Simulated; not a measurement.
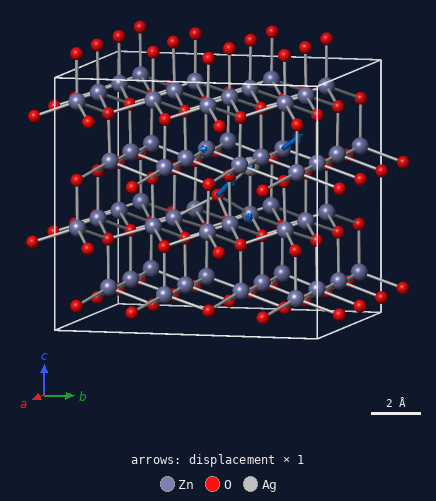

A relaxation of a defect cell of composition Zn48O48Ag. The starting structure is drawn; blue arrows show the displacements, at their true length.

The picture is a ball-and-stick view of the cell of the calculation (origin shifted), seen slightly off an axis.

Method: DFT, PBEsol, PAW, plane waves. (plane-wave cutoff 420 eV; k-point mesh 1 × 1 × 1; mesh shifted by (0.25, 0.25, 0.25); collinear spin; atoms relaxed in a fixed cell; force threshold 0.03 eV/Å; at most 80 steps)

> What did the optimiser do to the structure, and how much energy did it gain?

The largest moves, 1.28 Å, are those of O and Ag atoms. By element the largest moves are O 1.28 Å, Ag 1.27 Å, Zn 1.15 Å. The cell stays as it was. Some distances before and after: Ag–Zn 1.983 → 3.267 Å, Ag–O 3.192 → 2.069 Å, O–Zn 2.113 → 3.111 Å, Ag–Zn 1.974 → 2.601 Å. New bonds form, among them: Ag–O (3.19 → 2.07 Å), O–Zn (2.47 → 1.92 Å), O–Zn (2.53 → 2.03 Å). Bonds break, among them: O–Zn (2.11 → 3.11 Å), O–Zn (2.12 → 3.10 Å). Bond angles that change, for instance: O–Zn–O 172.5° → 118.4°, Zn–Ag–O 168.7° → 125.7°, Zn–O–Zn 112.2° → 80.9°. The energy falls by 11.302 eV per cell of the calculation in 12 geometry steps. The largest force component goes from 10 to 0.019 eV/Å. The program noted that the starting moments weren't kept.

Cost: the PBEsol relaxation behind this (97 atoms in its input) took 18 s (wall time) on one NVIDIA GB200 GPU, with 8 threads of Arm Neoverse V2. Command: `dft run in.yaml --threads 8 --pin off --max-ram 118750MiB --runs-dir r --events-out ev --progress --plain --backend cuda --devices 0, --max-vram 170GiB`. The host was shared, so the time is rough. The program was a development build.
